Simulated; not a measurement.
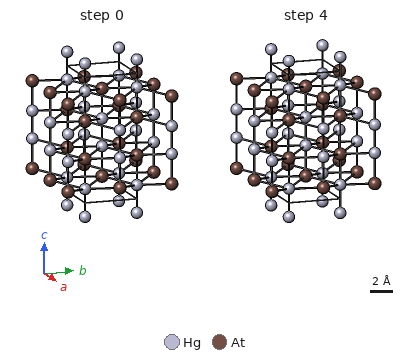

The structure of a crystal of HgAt (built on the HgI-type type) (coarse preliminary run) before (left) and after (right) a relaxation, at one scale.

Style: ball-and-stick. Shown: the conventional cell (2 times the calculation's cell), slightly off an axis. Lengths and directions refer to the drawn axes.

Case: volume 36.536 Å^3/atom.

These are results of DFT PBEsol, scalar-relativistic, plane waves, PAW, not measurements. (plane-wave cutoff 600 eV; k-point mesh 6 × 6 × 6; occupations gaussian; smearing width 0.05 eV; no spin polarisation; cell relaxed at fixed volume; force threshold 0.04 eV/Å; at most 40 steps)

### What changed between the two?

The largest moves relative to the cell, 0.014 Å, are those of At atoms. Largest moves by element: At 0.014 Å, Hg 0.001 Å. The drawn cell changes at constant volume: a = b 4.992 → 4.948 Å (−0.9 %), c 11.729 → 11.936 Å (+1.8 %). Among the contacts that change: At–Hg 2.800 → 2.864 Å, Hg–Hg 2.600 → 2.645 Å, At–Hg 3.560 → 3.529 Å. The space group stays I4/mmm (No. 139). After 3 accepted moves (4 points after the start) the energy has fallen by 23.4 meV per cell of the calculation. Largest force component: 0.21 eV/Å at the start, 0.0039 eV/Å at the end. Pressure: 0.61 GPa at the start and −0.38 GPa at the end. The SCF was repeated once at an unchanged geometry on a basis and grid sized afresh for the cell, which shifted the energy by 0.2 meV per cell of the calculation at most.

Limits of the set-up: the cutoff lies below the recommended one.

The PBEsol fixed-volume relaxation behind this (4 atoms in its input) took 40 s of wall time on 4 threads (processor not recorded). The program was a development build.
